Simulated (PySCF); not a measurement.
## Run report: C$_{4}$H$_{9}$FGe, spin–spin coupling calculation

System: C$_{4}$H$_{9}$FGe.
Method: PBE0/pcSseg-0 indirect spin-spin coupling, non-relativistic, gas phase (PySCF 2.14.0).

The run did not end well. The geometry comes from this level: GFN2-xTB.

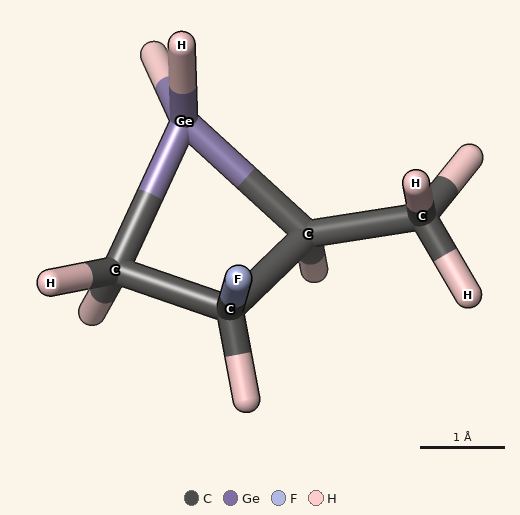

**Figure 1.** The structure (stick view, seen at a tilt). Sticks mark near contacts. Bond lengths as drawn: C–C 1.51 to 1.53 Å, C–F 1.39 Å, C–Ge 1.99 to 2.01 Å, C–H 1.09 to 1.10 Å and Ge–H 1.50 to 1.51 Å.

### The input
```
{"job": {"kind": "j", "xc": "PBE0", "basis": "pcSseg-0", "scf": {"diis": false, "conv": 1e-15, "max_cycle": 58}}, "charge": 0, "multiplicity": 1}
C      1.947421     0.296071    -0.049743
C      0.516628     0.080440    -0.497018
Ge    -1.032366     1.252452     0.010298
C     -1.687543    -0.628869     0.008707
C     -0.234016    -1.061039     0.199414
F      0.032467    -0.974763     1.558796
H      2.557620    -0.575649    -0.286795
H      2.373425     1.163213    -0.550371
H      1.986825     0.460683     1.024648
H      0.482183    -0.106985    -1.573431
H     -0.956900     1.888460     1.369017
H     -1.616785     2.254611    -0.962802
H     -2.060016    -0.949795    -0.961265
H     -2.343895    -1.009375     0.785886
H      0.030537    -2.081466    -0.097253
```

The first line tells a small driver script what to run in PySCF; the rest is the geometry in Å.

Launched with:
```bash
OMP_NUM_THREADS=1 python <driver script> task.json out
```

### What the program printed
```
final grid: 117824 points
cycle   1  E = -2331.0897249602  dE = -5.088e-01  |g| = 5.101e-01  |ddm| = 3.987e+00
cycle   2  E = -2331.0639196837  dE =  2.581e-02  |g| = 6.537e-01  |ddm| = 1.403e+00
cycle   3  E = -2331.0212653584  dE =  4.265e-02  |g| = 8.319e-01  |ddm| = 1.516e+00
cycle   4  E = -2330.9220981267  dE =  9.917e-02  |g| = 1.119e+00  |ddm| = 2.094e+00
cycle   5  E = -2330.8128897002  dE =  1.092e-01  |g| = 1.404e+00  |ddm| = 2.492e+00
cycle   6  E = -2330.4364523385  dE =  3.764e-01  |g| = 2.011e+00  |ddm| = 4.235e+00
cycle   7  E = -2330.2066243874  dE =  2.298e-01  |g| = 2.408e+00  |ddm| = 4.743e+00
cycle   8  E = -2324.3035876591  dE =  5.903e+00  |g| = 4.752e+00  |ddm| = 1.660e+01
cycle   9  E = -2313.1389988164  dE =  1.116e+01  |g| = 7.725e+00  |ddm| = 1.932e+01
cycle  10  E = -2284.5386028048  dE =  2.860e+01  |g| = 7.143e+00  |ddm| = 4.324e+01
cycle  11  E = -2152.5754453874  dE =  1.320e+02  |g| = 1.433e+01  |ddm| = 8.098e+01
cycle  12  E = -2175.0124651703  dE = -2.244e+01  |g| = 2.748e+01  |ddm| = 1.312e+02
cycle  13  E = -1942.8020458438  dE =  2.322e+02  |g| = 1.285e+01  |ddm| = 1.398e+02
cycle  14  E = -2088.5913370327  dE = -1.458e+02  |g| = 7.851e+00  |ddm| = 1.609e+02
cycle  15  E = -1941.2012758476  dE =  1.474e+02  |g| = 1.401e+01  |ddm| = 1.942e+02
cycle  16  E = -2088.1957595325  dE = -1.470e+02  |g| = 7.800e+00  |ddm| = 1.928e+02
cycle  17  E = -1941.3547769071  dE =  1.468e+02  |g| = 1.411e+01  |ddm| = 1.923e+02
cycle  18  E = -2087.8655912544  dE = -1.465e+02  |g| = 7.777e+00  |ddm| = 1.890e+02
cycle  19  E = -1941.4514506864  dE =  1.464e+02  |g| = 1.415e+01  |ddm| = 1.850e+02
cycle  20  E = -2087.7943948999  dE = -1.463e+02  |g| = 7.775e+00  |ddm| = 1.839e+02
cycle  21  E = -1941.4846318292  dE =  1.463e+02  |g| = 1.416e+01  |ddm| = 1.827e+02
cycle  22  E = -2087.7815896990  dE = -1.463e+02  |g| = 7.774e+00  |ddm| = 1.825e+02
cycle  23  E = -1941.4920363934  dE =  1.463e+02  |g| = 1.416e+01  |ddm| = 1.823e+02
cycle  24  E = -2087.7792873253  dE = -1.463e+02  |g| = 7.774e+00  |ddm| = 1.822e+02
cycle  25  E = -1941.4935409016  dE =  1.463e+02  |g| = 1.416e+01  |ddm| = 1.822e+02
cycle  26  E = -2087.7788714044  dE = -1.463e+02  |g| = 7.774e+00  |ddm| = 1.822e+02
cycle  27  E = -1941.4938348355  dE =  1.463e+02  |g| = 1.416e+01  |ddm| = 1.822e+02
cycle  28  E = -2087.7787960468  dE = -1.463e+02  |g| = 7.774e+00  |ddm| = 1.822e+02
cycle  29  E = -1941.4938909634  dE =  1.463e+02  |g| = 1.416e+01  |ddm| = 1.821e+02
cycle  30  E = -2087.7787823668  dE = -1.463e+02  |g| = 7.774e+00  |ddm| = 1.821e+02
cycle  31  E = -1941.4939015255  dE =  1.463e+02  |g| = 1.416e+01  |ddm| = 1.821e+02
cycle  32  E = -2087.7787798801  dE = -1.463e+02  |g| = 7.774e+00  |ddm| = 1.821e+02
cycle  33  E = -1941.4939034939  dE =  1.463e+02  |g| = 1.416e+01  |ddm| = 1.821e+02
cycle  34  E = -2087.7787794277  dE = -1.463e+02  |g| = 7.774e+00  |ddm| = 1.821e+02
cycle  35  E = -1941.4939038583  dE =  1.463e+02  |g| = 1.416e+01  |ddm| = 1.821e+02
cycle  36  E = -2087.7787793453  dE = -1.463e+02  |g| = 7.774e+00  |ddm| = 1.821e+02
cycle  37  E = -1941.4939039255  dE =  1.463e+02  |g| = 1.416e+01  |ddm| = 1.821e+02
cycle  38  E = -2087.7787793303  dE = -1.463e+02  |g| = 7.774e+00  |ddm| = 1.821e+02
cycle  39  E = -1941.4939039378  dE =  1.463e+02  |g| = 1.416e+01  |ddm| = 1.821e+02
cycle  40  E = -2087.7787793275  dE = -1.463e+02  |g| = 7.774e+00  |ddm| = 1.821e+02
cycle  41  E = -1941.4939039401  dE =  1.463e+02  |g| = 1.416e+01  |ddm| = 1.821e+02
cycle  42  E = -2087.7787793270  dE = -1.463e+02  |g| = 7.774e+00  |ddm| = 1.821e+02
cycle  43  E = -1941.4939039405  dE =  1.463e+02  |g| = 1.416e+01  |ddm| = 1.821e+02
cycle  44  E = -2087.7787793269  dE = -1.463e+02  |g| = 7.774e+00  |ddm| = 1.821e+02
cycle  45  E = -1941.4939039405  dE =  1.463e+02  |g| = 1.416e+01  |ddm| = 1.821e+02
cycle  46  E = -2087.7787793269  dE = -1.463e+02  |g| = 7.774e+00  |ddm| = 1.821e+02
cycle  47  E = -1941.4939039406  dE =  1.463e+02  |g| = 1.416e+01  |ddm| = 1.821e+02
cycle  48  E = -2087.7787793269  dE = -1.463e+02  |g| = 7.774e+00  |ddm| = 1.821e+02
cycle  49  E = -1941.4939039406  dE =  1.463e+02  |g| = 1.416e+01  |ddm| = 1.821e+02
cycle  50  E = -2087.7787793269  dE = -1.463e+02  |g| = 7.774e+00  |ddm| = 1.821e+02
cycle  51  E = -1941.4939039406  dE =  1.463e+02  |g| = 1.416e+01  |ddm| = 1.821e+02
cycle  52  E = -2087.7787793269  dE = -1.463e+02  |g| = 7.774e+00  |ddm| = 1.821e+02
cycle  53  E = -1941.4939039406  dE =  1.463e+02  |g| = 1.416e+01  |ddm| = 1.821e+02
cycle  54  E = -2087.7787793269  dE = -1.463e+02  |g| = 7.774e+00  |ddm| = 1.821e+02
cycle  55  E = -1941.4939039406  dE =  1.463e+02  |g| = 1.416e+01  |ddm| = 1.821e+02
cycle  56  E = -2087.7787793269  dE = -1.463e+02  |g| = 7.774e+00  |ddm| = 1.821e+02
cycle  57  E = -1941.4939039406  dE =  1.463e+02  |g| = 1.416e+01  |ddm| = 1.821e+02
cycle  58  E = -2087.7787793269  dE = -1.463e+02  |g| = 7.774e+00  |ddm| = 1.821e+02
SCF not converged, last energy = -2087.7787793269
```

### Outcome

| quantity | value |
| --- | --- |
| outcome | not converged |
| total energy | −2087.778779 hartree |
| HOMO | −65.09 eV |
| LUMO | −64.08 eV |
| dipole moment | 336.62 D |
| hardware | 1 CPU thread, shared host |
| wall time | 29 s |
| peak memory | 0.55 GiB |

### What went wrong

Some settings of this run were drawn to be unusual or wrong. The run did not converge. At least one of its steps failed, so the values that rest on that step are not results. Spin–orbit coupling is left out, which matters for the heavy atoms.

Hardware used: one thread of Arm Neoverse N1. The machine was shared with other jobs.
